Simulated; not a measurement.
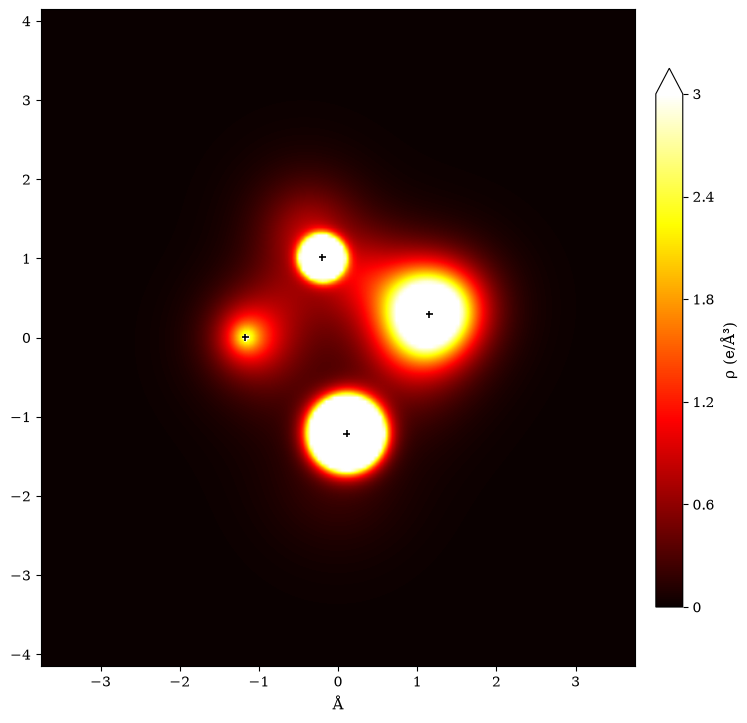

The electron density on a plane through atoms (crosses mark nuclei in the plane).

Level of theory: isolated molecule in a Gaussian basis; Kohn-Sham density functional theory, functional PBE0.

Candidates:
A. AlBH6N (charge −1)
B. CH5ClSi2 (charge +1, doublet)
C. GeH5Si2 (charge −1)

> Which candidate gave the map?

Candidate A: AlBH6N on the plane of atoms Al1, H8 and B2, which holds Al, B, N and H. B–N (1.53 Å): the density is about 1.5 e/Å³ at the midpoint. Al–N (1.84 Å): the density is about 0.76 e/Å³ at the midpoint.

Time and hardware: 3 timed runs behind this took 2.7 to 11 s of wall time each, on 2 threads of Arm Neoverse V2 or Intel Xeon 6975P-C (Granite Rapids). Shared hosts; development build.
